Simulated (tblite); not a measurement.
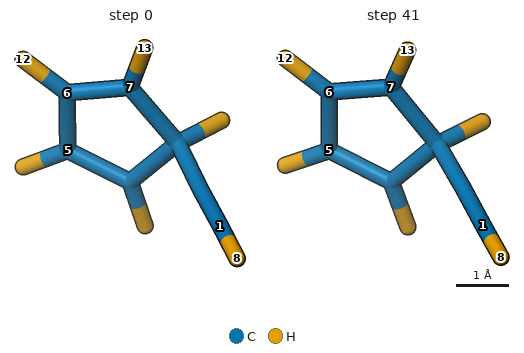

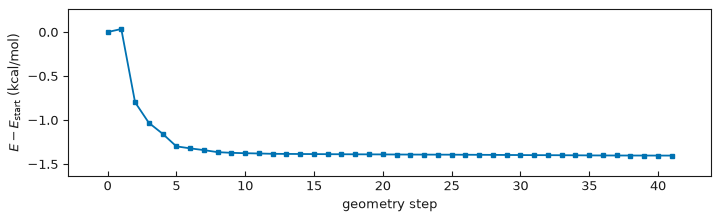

First and last geometry of a relaxation of C$_{7}$H$_{6}$, with the history of the run. A stick model, seen from a free direction.

These are results of tblite 0.8.0, GFN2-xTB geometry optimisation, gas phase, not measurements. 

### What do the curves and the structures tell?

It converged. After 41 geometry steps the energy has fallen by 1.40 kcal/mol. The atom that moves furthest after the best rigid fit is an H atom (0.057 Å). Largest moves by element: H 0.057 Å, C 0.051 Å. Some distances before and after: C–C 1.524 → 1.504 Å, C–C 1.434 → 1.450 Å, C–C 1.211 → 1.196 Å, C–H 1.088 → 1.074 Å. Bond angles that change, for instance: C–C–H 112.3° → 108.3°, C–C–H 125.1° → 128.2°, C–C–C 110.3° → 112.8°.

Time and hardware: the GFN2-xTB geometry optimisation behind this (13 atoms in its input) took 0.14 s (wall time) on one thread of Arm Neoverse V2, with a peak memory of 0.18 GiB. The host was shared with other jobs, which can slow a run.
